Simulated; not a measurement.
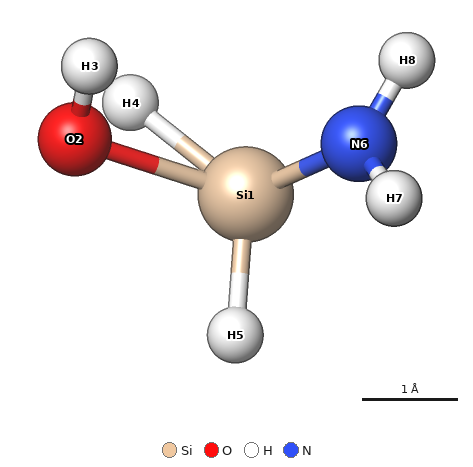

Fig. 1: The input geometry (ball-and-stick view, seen at a tilt; atoms are numbered from 1 in the order of the input). Bond lengths as drawn: H–N 1.02 Å, H–O 0.99 Å, H–Si 1.51 to 1.64 Å, N–Si 1.73 Å and O–Si 1.99 Å.

Molecular dynamics, with input and output: SiNH5O (part 1 of 4)

- system: SiNH5O
- method: RKS PBE/6-31G*

It belongs to a series of runs on one base structure; here: dynamics from the highest image of the converged band. Figures and captions count atoms from 1; the log counts them from 0 in places.

What the program printed
```
Engine: dft, x86_64-unknown-linux-gnu
Functional definition: PBE
  parameter kappa = 0.804
  parameter beta = 0.06672455060314922
  exchange = pbe_x(kappa = kappa, mu = beta*pi^2/3)
  correlation = pbe_c(beta = beta)
749 factors; their error is unknown
mean field evaluation 1: about -11474.6839 eV, gradient 7.7e1 eV
mean field evaluation 2: about -11420.3869 eV, gradient 1.6e2 eV
mean field evaluation 4: about -11484.2024 eV, gradient 2.7e1 eV
mean field evaluation 8: about -11485.8356 eV, gradient 6.6e-2 eV
mean field evaluation 16: about -11485.7831 eV, gradient 4.8e-5 eV
mean field -11485.78313793 eV, -422.0947449754 hartree, gradient 4.8e-5 eV, S^2 0.000000; 0 other end points of the search recorded, 0 dependent functions left out
the calculation of the forces begins
reference -11485.78316800 eV, -422.0947460805 hartree; 17, 17 occupied and 42, 42 virtual orbitals, 749 factors
md step     0: t =     0.00 fs  T =   300.0 K  F+E_penalty+E_count = -11485.78313793 eV  E_kin = 0.232668 eV  conserved = -11485.55046993 eV  (25 SCF iters)
these checks for a lower state are left out or cut short: starts, cluster_reference, orbital_swaps, neighbouring_geometries, increment
749 factors; their error is unknown
mean field -11485.77884473 eV, -422.0945872033 hartree, gradient 2.1e-5 eV, S^2 0.000000; 0 other end points of the search recorded, 0 dependent functions left out
the calculation of the forces begins
reference -11485.77887487 eV, -422.0945883108 hartree; 17, 17 occupied and 42, 42 virtual orbitals, 749 factors
md step     1: t =     0.50 fs  T =   294.6 K  F+E_penalty+E_count = -11485.77884473 eV  E_kin = 0.228457 eV  conserved = -11485.55038774 eV  (29 SCF iters)
[... from here on the SCF iterations and repeated set-up lines of each step are left out, up to the last step ...]
md step     2: t =     1.00 fs  T =   280.1 K  F+E_penalty+E_count = -11485.76740101 eV  E_kin = 0.217248 eV  conserved = -11485.55015268 eV  (29 SCF iters)
md step     3: t =     1.50 fs  T =   261.3 K  F+E_penalty+E_count = -11485.75248786 eV  E_kin = 0.202626 eV  conserved = -11485.54986209 eV  (29 SCF iters)
md step     4: t =     2.00 fs  T =   243.7 K  F+E_penalty+E_count = -11485.73862251 eV  E_kin = 0.188976 eV  conserved = -11485.54964604 eV  (29 SCF iters)
md step     5: t =     2.50 fs  T =   231.5 K  F+E_penalty+E_count = -11485.72915647 eV  E_kin = 0.179556 eV  conserved = -11485.54960033 eV  (29 SCF iters)
md step     6: t =     3.00 fs  T =   225.7 K  F+E_penalty+E_count = -11485.72481425 eV  E_kin = 0.175083 eV  conserved = -11485.54973160 eV  (29 SCF iters)
md step     7: t =     3.50 fs  T =   223.9 K  F+E_penalty+E_count = -11485.72358202 eV  E_kin = 0.173624 eV  conserved = -11485.54995845 eV  (29 SCF iters)
md step     8: t =     4.00 fs  T =   221.5 K  F+E_penalty+E_count = -11485.72193081 eV  E_kin = 0.171764 eV  conserved = -11485.55016638 eV  (29 SCF iters)
md step     9: t =     4.50 fs  T =   214.4 K  F+E_penalty+E_count = -11485.71658384 eV  E_kin = 0.166318 eV  conserved = -11485.55026597 eV  (29 SCF iters)
md step    10: t =     5.00 fs  T =   200.8 K  F+E_penalty+E_count = -11485.70593507 eV  E_kin = 0.155714 eV  conserved = -11485.55022151 eV  (30 SCF iters)
md step    11: t =     5.50 fs  T =   181.3 K  F+E_penalty+E_count = -11485.69064408 eV  E_kin = 0.140593 eV  conserved = -11485.55005100 eV  (30 SCF iters)
md step    12: t =     6.00 fs  T =   159.3 K  F+E_penalty+E_count = -11485.67336420 eV  E_kin = 0.123548 eV  conserved = -11485.54981633 eV  (30 SCF iters)
md step    13: t =     6.50 fs  T =   139.5 K  F+E_penalty+E_count = -11485.65775980 eV  E_kin = 0.108153 eV  conserved = -11485.54960663 eV  (30 SCF iters)
md step    14: t =     7.00 fs  T =   125.8 K  F+E_penalty+E_count = -11485.64709745 eV  E_kin = 0.097588 eV  conserved = -11485.54950926 eV  (30 SCF iters)
md step    15: t =     7.50 fs  T =   120.3 K  F+E_penalty+E_count = -11485.64288603 eV  E_kin = 0.093315 eV  conserved = -11485.54957087 eV  (30 SCF iters)
md step    16: t =     8.00 fs  T =   121.7 K  F+E_penalty+E_count = -11485.64416466 eV  E_kin = 0.094394 eV  conserved = -11485.54977021 eV  (30 SCF iters)
md step    17: t =     8.50 fs  T =   126.1 K  F+E_penalty+E_count = -11485.64784330 eV  E_kin = 0.097820 eV  conserved = -11485.55002342 eV  (26 SCF iters)
md step    18: t =     9.00 fs  T =   128.7 K  F+E_penalty+E_count = -11485.65000790 eV  E_kin = 0.099787 eV  conserved = -11485.55022075 eV  (30 SCF iters)
md step    19: t =     9.50 fs  T =   125.5 K  F+E_penalty+E_count = -11485.64762942 eV  E_kin = 0.097357 eV  conserved = -11485.55027292 eV  (29 SCF iters)
md step    20: t =    10.00 fs  T =   115.8 K  F+E_penalty+E_count = -11485.63995054 eV  E_kin = 0.089802 eV  conserved = -11485.55014885 eV  (29 SCF iters)
md step    21: t =    10.50 fs  T =   101.9 K  F+E_penalty+E_count = -11485.62895405 eV  E_kin = 0.079060 eV  conserved = -11485.54989398 eV  (29 SCF iters)
md step    22: t =    11.00 fs  T =    89.0 K  F+E_penalty+E_count = -11485.61863390 eV  E_kin = 0.069015 eV  conserved = -11485.54961889 eV  (29 SCF iters)
md step    23: t =    11.50 fs  T =    82.3 K  F+E_penalty+E_count = -11485.61327651 eV  E_kin = 0.063827 eV  conserved = -11485.54944936 eV  (29 SCF iters)
md step    24: t =    12.00 fs  T =    85.2 K  F+E_penalty+E_count = -11485.61553534 eV  E_kin = 0.066079 eV  conserved = -11485.54945616 eV  (29 SCF iters)
md step    25: t =    12.50 fs  T =    97.6 K  F+E_penalty+E_count = -11485.62534537 eV  E_kin = 0.075730 eV  conserved = -11485.54961516 eV  (29 SCF iters)
md step    26: t =    13.00 fs  T =   116.6 K  F+E_penalty+E_count = -11485.64027253 eV  E_kin = 0.090443 eV  conserved = -11485.54982965 eV  (29 SCF iters)
md step    27: t =    13.50 fs  T =   138.0 K  F+E_penalty+E_count = -11485.65698458 eV  E_kin = 0.106993 eV  conserved = -11485.54999154 eV  (29 SCF iters)
md step    28: t =    14.00 fs  T =   158.5 K  F+E_penalty+E_count = -11485.67293782 eV  E_kin = 0.122907 eV  conserved = -11485.55003034 eV  (29 SCF iters)
md step    29: t =    14.50 fs  T =   177.4 K  F+E_penalty+E_count = -11485.68750420 eV  E_kin = 0.137573 eV  conserved = -11485.54993108 eV  (29 SCF iters)
md step    30: t =    15.00 fs  T =   196.7 K  F+E_penalty+E_count = -11485.70224606 eV  E_kin = 0.152520 eV  conserved = -11485.54972580 eV  (29 SCF iters)
md step    31: t =    15.50 fs  T =   220.4 K  F+E_penalty+E_count = -11485.72041720 eV  E_kin = 0.170935 eV  conserved = -11485.54948218 eV  (29 SCF iters)
md step    32: t =    16.00 fs  T =   253.5 K  F+E_penalty+E_count = -11485.74588421 eV  E_kin = 0.196597 eV  conserved = -11485.54928719 eV  (28 SCF iters)
md step    33: t =    16.50 fs  T =   299.8 K  F+E_penalty+E_count = -11485.78176024 eV  E_kin = 0.232543 eV  conserved = -11485.54921728 eV  (29 SCF iters)
md step    34: t =    17.00 fs  T =   360.9 K  F+E_penalty+E_count = -11485.82921980 eV  E_kin = 0.279916 eV  conserved = -11485.54930368 eV  (28 SCF iters)
md step    35: t =    17.50 fs  T =   435.2 K  F+E_penalty+E_count = -11485.88703340 eV  E_kin = 0.337522 eV  conserved = -11485.54951100 eV  (27 SCF iters)
md step    36: t =    18.00 fs  T =   518.8 K  F+E_penalty+E_count = -11485.95213595 eV  E_kin = 0.402389 eV  conserved = -11485.54974731 eV  (29 SCF iters)
md step    37: t =    18.50 fs  T =   607.5 K  F+E_penalty+E_count = -11486.02106462 eV  E_kin = 0.471162 eV  conserved = -11485.54990232 eV  (29 SCF iters)
md step    38: t =    19.00 fs  T =   698.6 K  F+E_penalty+E_count = -11486.09167440 eV  E_kin = 0.541779 eV  conserved = -11485.54989496 eV  (29 SCF iters)
md step    39: t =    19.50 fs  T =   792.5 K  F+E_penalty+E_count = -11486.16438356 eV  E_kin = 0.614669 eV  conserved = -11485.54971474 eV  (29 SCF iters)
md step    40: t =    20.00 fs  T =   893.4 K  F+E_penalty+E_count = -11486.24232469 eV  E_kin = 0.692889 eV  conserved = -11485.54943533 eV  (29 SCF iters)
md step    41: t =    20.50 fs  T =  1007.0 K  F+E_penalty+E_count = -11486.33018850 eV  E_kin = 0.780997 eV  conserved = -11485.54919115 eV  (29 SCF iters)
md step    42: t =    21.00 fs  T =  1138.6 K  F+E_penalty+E_count = -11486.43216439 eV  E_kin = 0.883052 eV  conserved = -11485.54911247 eV  (29 SCF iters)
md step    43: t =    21.50 fs  T =  1290.3 K  F+E_penalty+E_count = -11486.54997824 eV  E_kin = 1.000724 eV  conserved = -11485.54925413 eV  (29 SCF iters)
md step    44: t =    22.00 fs  T =  1460.2 K  F+E_penalty+E_count = -11486.68206941 eV  E_kin = 1.132492 eV  conserved = -11485.54957707 eV  (27 SCF iters)
md step    45: t =    22.50 fs  T =  1642.9 K  F+E_penalty+E_count = -11486.82419002 eV  E_kin = 1.274199 eV  conserved = -11485.54999098 eV  (28 SCF iters)
md step    46: t =    23.00 fs  T =  1831.5 K  F+E_penalty+E_count = -11486.97081702 eV  E_kin = 1.420410 eV  conserved = -11485.55040677 eV  (28 SCF iters)
md step    47: t =    23.50 fs  T =  2018.9 K  F+E_penalty+E_count = -11487.11654962 eV  E_kin = 1.565785 eV  conserved = -11485.55076421 eV  (28 SCF iters)
md step    48: t =    24.00 fs  T =  2199.7 K  F+E_penalty+E_count = -11487.25702045 eV  E_kin = 1.705984 eV  conserved = -11485.55103691 eV  (28 SCF iters)
md step    49: t =    24.50 fs  T =  2369.9 K  F+E_penalty+E_count = -11487.38924085 eV  E_kin = 1.838013 eV  conserved = -11485.55122760 eV  (28 SCF iters)
md step    50: t =    25.00 fs  T =  2527.3 K  F+E_penalty+E_count = -11487.51145957 eV  E_kin = 1.960093 eV  conserved = -11485.55136649 eV  (28 SCF iters)
md step    51: t =    25.50 fs  T =  2670.4 K  F+E_penalty+E_count = -11487.62259612 eV  E_kin = 2.071091 eV  conserved = -11485.55150528 eV  (28 SCF iters)
md step    52: t =    26.00 fs  T =  2797.6 K  F+E_penalty+E_count = -11487.72139716 eV  E_kin = 2.169707 eV  conserved = -11485.55168966 eV  (28 SCF iters)
md step    53: t =    26.50 fs  T =  2906.0 K  F+E_penalty+E_count = -11487.80571430 eV  E_kin = 2.253784 eV  conserved = -11485.55193068 eV  (28 SCF iters)
md step    54: t =    27.00 fs  T =  2991.6 K  F+E_penalty+E_count = -11487.87236424 eV  E_kin = 2.320180 eV  conserved = -11485.55218427 eV  (28 SCF iters)
md step    55: t =    27.50 fs  T =  3050.0 K  F+E_penalty+E_count = -11487.91783749 eV  E_kin = 2.365472 eV  conserved = -11485.55236505 eV  (26 SCF iters)
md step    56: t =    28.00 fs  T =  3078.1 K  F+E_penalty+E_count = -11487.93963828 eV  E_kin = 2.387251 eV  conserved = -11485.55238725 eV  (28 SCF iters)
md step    57: t =    28.50 fs  T =  3075.7 K  F+E_penalty+E_count = -11487.93761869 eV  E_kin = 2.385406 eV  conserved = -11485.55221276 eV  (28 SCF iters)
md step    58: t =    29.00 fs  T =  3046.4 K  F+E_penalty+E_count = -11487.91456337 eV  E_kin = 2.362680 eV  conserved = -11485.55188333 eV  (28 SCF iters)
md step    59: t =    29.50 fs  T =  2996.6 K  F+E_penalty+E_count = -11487.87555222 eV  E_kin = 2.324040 eV  conserved = -11485.55151213 eV  (29 SCF iters)
md step    60: t =    30.00 fs  T =  2933.4 K  F+E_penalty+E_count = -11487.82624156 eV  E_kin = 2.275011 eV  conserved = -11485.55123094 eV  (29 SCF iters)
md step    61: t =    30.50 fs  T =  2862.1 K  F+E_penalty+E_count = -11487.77087830 eV  E_kin = 2.219761 eV  conserved = -11485.55111727 eV  (29 SCF iters)
md step    62: t =    31.00 fs  T =  2785.0 K  F+E_penalty+E_count = -11487.71112929 eV  E_kin = 2.159971 eV  conserved = -11485.55115798 eV  (29 SCF iters)
md step    63: t =    31.50 fs  T =  2701.3 K  F+E_penalty+E_count = -11487.64628478 eV  E_kin = 2.095014 eV  conserved = -11485.55127045 eV  (29 SCF iters)
md step    64: t =    32.00 fs  T =  2608.6 K  F+E_penalty+E_count = -11487.57450827 eV  E_kin = 2.023145 eV  conserved = -11485.55136335 eV  (29 SCF iters)
md step    65: t =    32.50 fs  T =  2505.1 K  F+E_penalty+E_count = -11487.49426540 eV  E_kin = 1.942886 eV  conserved = -11485.55137901 eV  (29 SCF iters)
md step    66: t =    33.00 fs  T =  2390.5 K  F+E_penalty+E_count = -11487.40527386 eV  E_kin = 1.853975 eV  conserved = -11485.55129893 eV  (28 SCF iters)
md step    67: t =    33.50 fs  T =  2266.4 K  F+E_penalty+E_count = -11487.30882535 eV  E_kin = 1.757690 eV  conserved = -11485.55113494 eV  (27 SCF iters)
md step    68: t =    34.00 fs  T =  2136.1 K  F+E_penalty+E_count = -11487.20759535 eV  E_kin = 1.656673 eV  conserved = -11485.55092266 eV  (28 SCF iters)
md step    69: t =    34.50 fs  T =  2004.2 K  F+E_penalty+E_count = -11487.10505776 eV  E_kin = 1.554341 eV  conserved = -11485.55071652 eV  (28 SCF iters)
md step    70: t =    35.00 fs  T =  1874.8 K  F+E_penalty+E_count = -11487.00459446 eV  E_kin = 1.454015 eV  conserved = -11485.55057994 eV  (28 SCF iters)
md step    71: t =    35.50 fs  T =  1750.9 K  F+E_penalty+E_count = -11486.90849709 eV  E_kin = 1.357939 eV  conserved = -11485.55055783 eV  (28 SCF iters)
md step    72: t =    36.00 fs  T =  1633.2 K  F+E_penalty+E_count = -11486.81728558 eV  E_kin = 1.266639 eV  conserved = -11485.55064627 eV  (28 SCF iters)
md step    73: t =    36.50 fs  T =  1520.2 K  F+E_penalty+E_count = -11486.72979407 eV  E_kin = 1.179010 eV  conserved = -11485.55078373 eV  (28 SCF iters)
md step    74: t =    37.00 fs  T =  1409.6 K  F+E_penalty+E_count = -11486.64414238 eV  E_kin = 1.093266 eV  conserved = -11485.55087663 eV  (27 SCF iters)
md step    75: t =    37.50 fs  T =  1300.1 K  F+E_penalty+E_count = -11486.55919009 eV  E_kin = 1.008339 eV  conserved = -11485.55085092 eV  (29 SCF iters)
md step    76: t =    38.00 fs  T =  1192.7 K  F+E_penalty+E_count = -11486.47568657 eV  E_kin = 0.924986 eV  conserved = -11485.55070077 eV  (29 SCF iters)
md step    77: t =    38.50 fs  T =  1090.6 K  F+E_penalty+E_count = -11486.39637008 eV  E_kin = 0.845863 eV  conserved = -11485.55050698 eV  (29 SCF iters)
md step    78: t =    39.00 fs  T =   998.5 K  F+E_penalty+E_count = -11486.32478480 eV  E_kin = 0.774391 eV  conserved = -11485.55039419 eV  (29 SCF iters)
md step    79: t =    39.50 fs  T =   919.4 K  F+E_penalty+E_count = -11486.26347373 eV  E_kin = 0.713037 eV  conserved = -11485.55043681 eV  (29 SCF iters)
md step    80: t =    40.00 fs  T =   854.0 K  F+E_penalty+E_count = -11486.21291988 eV  E_kin = 0.662340 eV  conserved = -11485.55057941 eV  (29 SCF iters)
md step    81: t =    40.50 fs  T =   801.7 K  F+E_penalty+E_count = -11486.17238528 eV  E_kin = 0.621745 eV  conserved = -11485.55064009 eV  (29 SCF iters)
md step    82: t =    41.00 fs  T =   763.5 K  F+E_penalty+E_count = -11486.14257144 eV  E_kin = 0.592168 eV  conserved = -11485.55040368 eV  (29 SCF iters)
md step    83: t =    41.50 fs  T =   746.4 K  F+E_penalty+E_count = -11486.12866942 eV  E_kin = 0.578908 eV  conserved = -11485.54976146 eV  (28 SCF iters)
md step    84: t =    42.00 fs  T =   764.4 K  F+E_penalty+E_count = -11486.14168409 eV  E_kin = 0.592843 eV  conserved = -11485.54884130 eV  (28 SCF iters)
md step    85: t =    42.50 fs  T =   835.8 K  F+E_penalty+E_count = -11486.19623002 eV  E_kin = 0.648199 eV  conserved = -11485.54803138 eV  (27 SCF iters)
md step    86: t =    43.00 fs  T =   975.8 K  F+E_penalty+E_count = -11486.30462206 eV  E_kin = 0.756796 eV  conserved = -11485.54782598 eV  (28 SCF iters)
md step    87: t =    43.50 fs  T =  1187.7 K  F+E_penalty+E_count = -11486.46967539 eV  E_kin = 0.921150 eV  conserved = -11485.54852529 eV  (27 SCF iters)
md step    88: t =    44.00 fs  T =  1457.6 K  F+E_penalty+E_count = -11486.68049802 eV  E_kin = 1.130484 eV  conserved = -11485.55001449 eV  (27 SCF iters)
md step    89: t =    44.50 fs  T =  1756.8 K  F+E_penalty+E_count = -11486.91430215 eV  E_kin = 1.362476 eV  conserved = -11485.55182573 eV  (27 SCF iters)
md step    90: t =    45.00 fs  T =  2049.9 K  F+E_penalty+E_count = -11487.14327665 eV  E_kin = 1.589854 eV  conserved = -11485.55342238 eV  (27 SCF iters)
md step    91: t =    45.50 fs  T =  2305.5 K  F+E_penalty+E_count = -11487.34249613 eV  E_kin = 1.788039 eV  conserved = -11485.55445709 eV  (27 SCF iters)
md step    92: t =    46.00 fs  T =  2502.0 K  F+E_penalty+E_count = -11487.49524096 eV  E_kin = 1.940414 eV  conserved = -11485.55482703 eV  (27 SCF iters)
md step    93: t =    46.50 fs  T =  2630.5 K  F+E_penalty+E_count = -11487.59474019 eV  E_kin = 2.040126 eV  conserved = -11485.55461438 eV  (26 SCF iters)
md step    94: t =    47.00 fs  T =  2693.7 K  F+E_penalty+E_count = -11487.64312631 eV  E_kin = 2.089125 eV  conserved = -11485.55400104 eV  (26 SCF iters)
md step    95: t =    47.50 fs  T =  2702.0 K  F+E_penalty+E_count = -11487.64875025 eV  E_kin = 2.095535 eV  conserved = -11485.55321498 eV  (28 SCF iters)
md step    96: t =    48.00 fs  T =  2669.4 K  F+E_penalty+E_count = -11487.62277522 eV  E_kin = 2.070309 eV  conserved = -11485.55246608 eV  (28 SCF iters)
md step    97: t =    48.50 fs  T =  2609.8 K  F+E_penalty+E_count = -11487.57597588 eV  E_kin = 2.024087 eV  conserved = -11485.55188877 eV  (29 SCF iters)
md step    98: t =    49.00 fs  T =  2533.9 K  F+E_penalty+E_count = -11487.51667091 eV  E_kin = 1.965165 eV  conserved = -11485.55150552 eV  (29 SCF iters)
md step    99: t =    49.50 fs  T =  2448.6 K  F+E_penalty+E_count = -11487.45032081 eV  E_kin = 1.899067 eV  conserved = -11485.55125341 eV  (29 SCF iters)
md step   100: t =    50.00 fs  T =  2358.8 K  F+E_penalty+E_count = -11487.38042167 eV  E_kin = 1.829373 eV  conserved = -11485.55104822 eV  (29 SCF iters)
md step   101: t =    50.50 fs  T =  2267.9 K  F+E_penalty+E_count = -11487.30975426 eV  E_kin = 1.758917 eV  conserved = -11485.55083722 eV  (29 SCF iters)
md step   102: t =    51.00 fs  T =  2179.8 K  F+E_penalty+E_count = -11487.24121079 eV  E_kin = 1.690602 eV  conserved = -11485.55060831 eV  (29 SCF iters)
md step   103: t =    51.50 fs  T =  2098.7 K  F+E_penalty+E_count = -11487.17801248 eV  E_kin = 1.627641 eV  conserved = -11485.55037148 eV  (29 SCF iters)
md step   104: t =    52.00 fs  T =  2028.7 K  F+E_penalty+E_count = -11487.12355010 eV  E_kin = 1.573406 eV  conserved = -11485.55014414 eV  (29 SCF iters)
md step   105: t =    52.50 fs  T =  1974.3 K  F+E_penalty+E_count = -11487.08109619 eV  E_kin = 1.531151 eV  conserved = -11485.54994473 eV  (29 SCF iters)
md step   106: t =    53.00 fs  T =  1938.8 K  F+E_penalty+E_count = -11487.05347965 eV  E_kin = 1.503682 eV  conserved = -11485.54979799 eV  (29 SCF iters)
md step   107: t =    53.50 fs  T =  1925.0 K  F+E_penalty+E_count = -11487.04268979 eV  E_kin = 1.492957 eV  conserved = -11485.54973289 eV  (29 SCF iters)
md step   108: t =    54.00 fs  T =  1933.7 K  F+E_penalty+E_count = -11487.04945285 eV  E_kin = 1.499685 eV  conserved = -11485.54976758 eV  (29 SCF iters)
md step   109: t =    54.50 fs  T =  1963.9 K  F+E_penalty+E_count = -11487.07298699 eV  E_kin = 1.523094 eV  conserved = -11485.54989342 eV  (29 SCF iters)
md step   110: t =    55.00 fs  T =  2012.9 K  F+E_penalty+E_count = -11487.11118430 eV  E_kin = 1.561116 eV  conserved = -11485.55006808 eV  (29 SCF iters)
md step   111: t =    55.50 fs  T =  2077.3 K  F+E_penalty+E_count = -11487.16128260 eV  E_kin = 1.611046 eV  conserved = -11485.55023647 eV  (29 SCF iters)
md step   112: t =    56.00 fs  T =  2153.7 K  F+E_penalty+E_count = -11487.22069346 eV  E_kin = 1.670320 eV  conserved = -11485.55037315 eV  (27 SCF iters)
```

The PBE/6-31G* dynamics run behind this (8 atoms in its input) needed 3.4 min (wall time) on one thread of Intel Xeon Platinum 8488C (Sapphire Rapids), with a peak memory of 0.12 GiB. Launch command: `dft run input.yaml --threads 1 --pin off --max-ram 2048MiB --backend cpu --events-out ev --progress --plain --runs-dir out`. The host was shared, so the time is rough. The program was a development build.
